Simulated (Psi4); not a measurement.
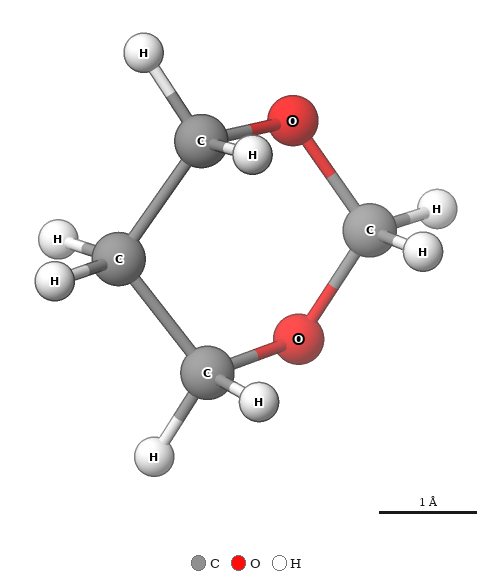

The structure as given in the input (ball-and-stick view, seen at a tilt).

Run report: C4H8O2, single-point calculation

The run: single-point calculation of C4H8O2 (1,3-dioxane), SMILES C1COCOC1. Method and program: HF/3-21G, RHF (Psi4 1.11).

The geometry comes from this level: PBE0-D4/def2-TZVP.

### Input (job.py)
```python
import psi4

psi4.set_memory('2200 MB')
psi4.set_num_threads(1)
psi4.set_output_file('psi4.out', False)

with open('c4h8o2.xyz') as f:
    atoms = ''.join(f.readlines()[2:])
m = psi4.geometry('0 1\n' + atoms + 'symmetry c1')

psi4.set_options({
    'basis': '3-21G',
    'puream': True,
    'e_convergence': 1e-09,
    'd_convergence': 1e-08,
    'scf_type': 'pk',
})

e = psi4.energy("hf")
print('E =', round(e, 9))
for k, v in sorted(psi4.core.scalar_variables().items()):
    print(f'{k:45s} {v:18.10f}')
```

### File c4h8o2.xyz
```
14
C4H8O2
C     -1.114250     0.282820    -0.376250
C      0.009610     1.280180    -0.161890
O      1.240390     0.735410    -0.595240
C      1.507660    -0.466310     0.059040
O      0.549240    -1.447800    -0.189510
C     -0.723160    -1.034520     0.268270
H     -1.267540     0.132130    -1.448230
H     -2.047630     0.658190     0.053600
H     -0.144240     2.199400    -0.728650
H      0.081120     1.544040     0.905890
H      1.572920    -0.284480     1.148700
H      2.458190    -0.837990    -0.321750
H     -1.421490    -1.835220     0.021130
H     -0.700790    -0.925880     1.364900
```

Hardware: 1 thread of AMD EPYC (Zen 3), 24 GiB of memory available, shared host.

Run as:
```bash
python job.py
```

### Log
```
Psi4 1.11 release

   => Loading Basis Set <=

    Name: 3-21G
    Role: ORBITAL
    Keyword: BASIS

         ---------------------------------------------------------
                                   SCF
                              RHF Reference
                        1 Threads,   2098 MiB Core
         ---------------------------------------------------------

  ==> Geometry <==

    Molecular point group: c1
    Full point group: C1

    Geometry (in Angstrom), charge = 0, multiplicity = 1:

       Center              X                  Y                   Z               Mass
    ------------   -----------------  -----------------  -----------------  -----------------
         C           -1.378891652841     0.396312603500    -0.216361297277    12.000000000000
         C           -0.255031652841     1.393672603500    -0.002001297277    12.000000000000
         O            0.975748347159     0.848902603500    -0.435351297277    15.994914619570
         C            1.243018347159    -0.352817396500     0.218928702723    12.000000000000
         O            0.284598347159    -1.334307396500    -0.029621297277    15.994914619570
         C           -0.987801652841    -0.921027396500     0.428158702723    12.000000000000
         H           -1.532181652841     0.245622603500    -1.288341297277     1.007825032230
         H           -2.312271652841     0.771682603500     0.213488702723     1.007825032230
         H           -0.408881652841     2.312892603500    -0.568761297277     1.007825032230
         H           -0.183521652841     1.657532603500     1.065778702723     1.007825032230
         H            1.308278347159    -0.170987396500     1.308588702723     1.007825032230
         H            2.193548347159    -0.724497396500    -0.161861297277     1.007825032230
         H           -1.686131652841    -1.721727396500     0.181018702723     1.007825032230
         H           -0.965431652841    -0.812387396500     1.524788702723     1.007825032230

  Running in c1 symmetry.

  Rotational constants: A =      0.16895  B =      0.16247  C =      0.09309 [cm^-1]
  Rotational constants: A =   5065.07523  B =   4870.80735  C =   2790.86576 [MHz]
  Nuclear repulsion =  266.505431584842540

  Charge       = 0
  Multiplicity = 1
  Electrons    = 48
  Nalpha       = 24
  Nbeta        = 24

  ==> Algorithm <==

  SCF Algorithm Type is PK.
  DIIS enabled.
  MOM disabled.
  Fractional occupation disabled.
  Guess Type is SAD.
  Energy threshold   = 1.00e-09
  Density threshold  = 1.00e-08
  Integral threshold = 1.00e-12

  ==> Primary Basis <==

  Basis Set: 3-21G
    Blend: 3-21G
    Number of shells: 46
    Number of basis functions: 70
    Number of Cartesian functions: 70
    Spherical Harmonics?: true
    Max angular momentum: 1

  ==> Integral Setup <==

  Using in-core PK algorithm.
   Calculation information:
      Number of atoms:                  14
      Number of AO shells:              46
      Number of primitives:             78
      Number of atomic orbitals:        70
      Number of basis functions:        70

      Integral cutoff                 1.00e-12
      Number of threads:                 1

  Performing in-core PK
  Using 6177710 doubles for integral storage.
  We computed 523027 shell quartets total.
  Whereas there are 584821 unique shell quartets.

  ==> DiskJK: Disk-Based J/K Matrices <==

    J tasked:                  Yes
    K tasked:                  Yes
    wK tasked:                  No
    Memory [MiB]:             1573
    Schwarz Cutoff:          1E-12

  Minimum eigenvalue in the overlap matrix is 1.1113128983E-02.
  Reciprocal condition number of the overlap matrix is 2.3392434779E-03.
    Using symmetric orthogonalization.

  ==> Pre-Iterations <==

  SCF Guess: Superposition of Atomic Densities via on-the-fly atomic UHF (no occupation information).

   -------------------------
    Irrep   Nso     Nmo
   -------------------------
     A         70      70
   -------------------------
    Total      70      70
   -------------------------

  ==> Iterations <==

                        Total Energy        Delta E     RMS |[F,P]|

   @RHF iter SAD:  -303.41363453161637   -3.03414e+02   0.00000e+00
   @RHF iter   1:  -304.05647304279597   -6.42839e-01   5.32301e-03 DIIS/ADIIS
   @RHF iter   2:  -304.12482720381445   -6.83542e-02   2.38466e-03 DIIS/ADIIS
   @RHF iter   3:  -304.13488388257321   -1.00567e-02   5.43816e-04 DIIS/ADIIS
   @RHF iter   4:  -304.13576010916933   -8.76227e-04   1.04790e-04 DIIS/ADIIS
   @RHF iter   5:  -304.13579501102237   -3.49019e-05   3.11336e-05 DIIS
   @RHF iter   6:  -304.13579901477505   -4.00375e-06   6.51949e-06 DIIS
   @RHF iter   7:  -304.13579926871944   -2.53944e-07   1.12201e-06 DIIS
   @RHF iter   8:  -304.13579927633566   -7.61622e-09   2.84755e-07 DIIS
   @RHF iter   9:  -304.13579927670793   -3.72268e-10   7.60452e-08 DIIS
   @RHF iter  10:  -304.13579927674022   -3.22871e-11   1.85833e-08 DIIS
   @RHF iter  11:  -304.13579927674198   -1.76215e-12   4.16587e-09 DIIS
  Energy and wave function converged.

  ==> Post-Iterations <==

    Orbital Energies [Eh]
    ---------------------

    Doubly Occupied:

       1A    -20.459556     2A    -20.459305     3A    -11.272725
       4A    -11.228478     5A    -11.228307     6A    -11.174989
       7A     -1.437443     8A     -1.353316     9A     -1.078756
      10A     -0.922744    11A     -0.914083    12A     -0.802083
      13A     -0.711865    14A     -0.665936    15A     -0.656158
      16A     -0.636762    17A     -0.617354    18A     -0.569519
      19A     -0.566233    20A     -0.508550    21A     -0.472625
      22A     -0.468010    23A     -0.418948    24A     -0.416921

    Virtual:

      25A      0.258410    26A      0.287239    27A      0.309882
      28A      0.314728    29A      0.329604    30A      0.333614
      31A      0.345876    32A      0.361937    33A      0.372314
      34A      0.398325    35A      0.459537    36A      0.459841
      37A      0.499315    38A      0.518354    39A      0.900363
      40A      0.955721    41A      0.964415    42A      0.969659
      43A      0.982451    44A      1.007111    45A      1.026779
      46A      1.040122    47A      1.088023    48A      1.183255
      49A      1.200643    50A      1.243780    51A      1.286843
      52A      1.291866    53A      1.329025    54A      1.349378
      55A      1.371101    56A      1.399270    57A      1.407252
      58A      1.513101    59A      1.723092    60A      1.923379
      61A      1.984189    62A      2.096253    63A      2.098251
      64A      2.186000    65A      2.189511    66A      2.359864
      67A      2.489733    68A      2.693094    69A      3.509664
      70A      3.656237

    Final Occupation by Irrep:
              A
    DOCC [    24 ]
    NA   [    24 ]
    NB   [    24 ]

  @RHF Final Energy:  -304.13579927674198

   => Energetics <=

    Nuclear Repulsion Energy =            266.5054315848425404
    One-Electron Energy =                -943.2011300477277018
    Two-Electron Energy =                 372.5598991861431841
    Total Energy =                       -304.1357992767419773

Computation Completed

Properties will be evaluated at   0.000000,   0.000000,   0.000000 [a0]

Properties computed using the SCF density matrix

 Multipole Moments:

 ------------------------------------------------------------------------------------
     Multipole            Electronic (a.u.)      Nuclear  (a.u.)        Total (a.u.)
 ------------------------------------------------------------------------------------

 L = 1.  Multiply by 2.5417464519 to convert [e a0] to [Debye]
 Dipole X            :          2.6457476           -3.3562657           -0.7105181
 Dipole Y            :         -1.1087718            1.4583677            0.3495959
 Dipole Z            :         -1.4594977            2.1302273            0.6707296
 Magnitude           :                                                    1.0377531

 ------------------------------------------------------------------------------------

	total time  =          2 seconds =       0.03 minutes
```

### Standard output
```
E = -304.135799277
CURRENT ENERGY                                   -304.1357992767
CURRENT REFERENCE ENERGY                         -304.1357992767
DD SOLVATION ENERGY                                 0.0000000000
HF KINETIC ENERGY                                 303.5366262107
HF POTENTIAL ENERGY                              -607.6724254874
HF TOTAL ENERGY                                  -304.1357992767
HF VIRIAL RATIO                                     2.0019739729
NUCLEAR REPULSION ENERGY                          266.5054315848
ONE-ELECTRON ENERGY                              -943.2011300477
PCM POLARIZATION ENERGY                             0.0000000000
PE ENERGY                                           0.0000000000
SCF ITERATION ENERGY                             -304.1357992767
SCF ITERATIONS                                     11.0000000000
SCF TOTAL ENERGY                                 -304.1357992767
TWO-ELECTRON ENERGY                               372.5598991861
```

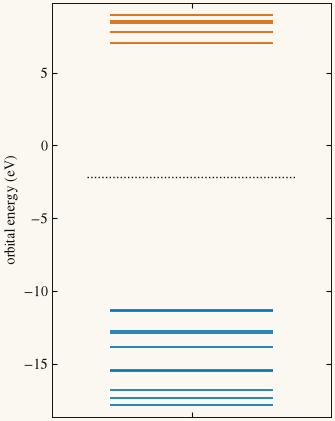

Orbital energies near the frontier; the dotted line parts filled from empty levels, and levels within 0.02 eV of each other stand side by side. Highest filled −11.35 eV, lowest empty 7.03 eV, 18.38 eV apart.

### Summary

```csv
quantity,value
outcome,converged
total energy,−304.135799 hartree
basis functions,70
HOMO,−11.34 eV
LUMO,7.03 eV
dipole moment,2.64 D
wall time,2.5 s
peak memory,0.22 GiB
```
